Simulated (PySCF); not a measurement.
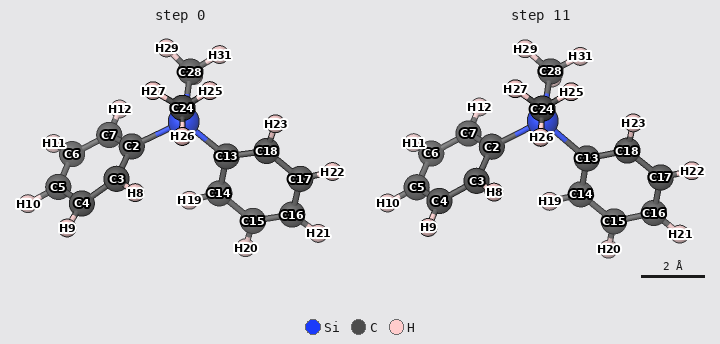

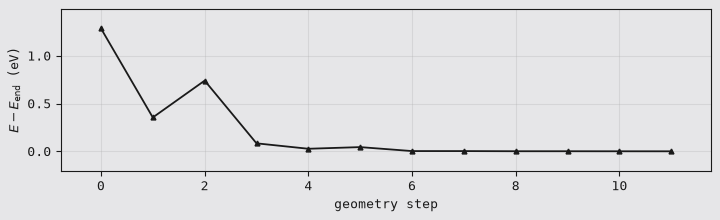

First and last geometry of a relaxation of C14H16Si, with the history of the run. Style: ball-and-stick. Shown at a tilt.

The start comes from GFN2-xTB. Its atoms were then displaced at random by about 0.03 Å.

All numbers below come from PBE0-D3(BJ)/def2-SVP geometry optimisation, gas phase in PySCF 2.14.0, density-fitted response routines. 

What do the curves and the structures tell?

Answer. It converged. The energy falls by 1.287 eV in 11 geometry steps. The largest moves after the best rigid fit, 0.12 Å, are those of H atoms. By element the largest moves are H 0.12 Å, C 0.11 Å, Si 0.10 Å. Among the contacts that change: C–Si 2.026 → 1.882 Å, C–Si 1.779 → 1.888 Å, C–H 1.029 → 1.101 Å, C–C 1.454 → 1.403 Å. Bond angles that change, for instance: Si–C–C 127.0° → 120.4°, H–C–H 114.1° → 107.9°, H–C–H 102.3° → 108.0°.

```
step  E − E(0), eV
   0        0.0000
   1       -0.9324
   2       -0.5466
   3       -1.2033
   4       -1.2601
   5       -1.2428
   6       -1.2843
   7       -1.2844
   8       -1.2860
   9       -1.2861
  10       -1.2865
  11       -1.2868
```

Cost: the PBE0-D3(BJ)/def2-SVP geometry optimisation behind this (31 atoms in its input) took 6.1 min (wall time) on 2 threads of Intel Xeon 6975P-C, with a peak memory of 2.6 GiB. The host was shared, so the time is rough.
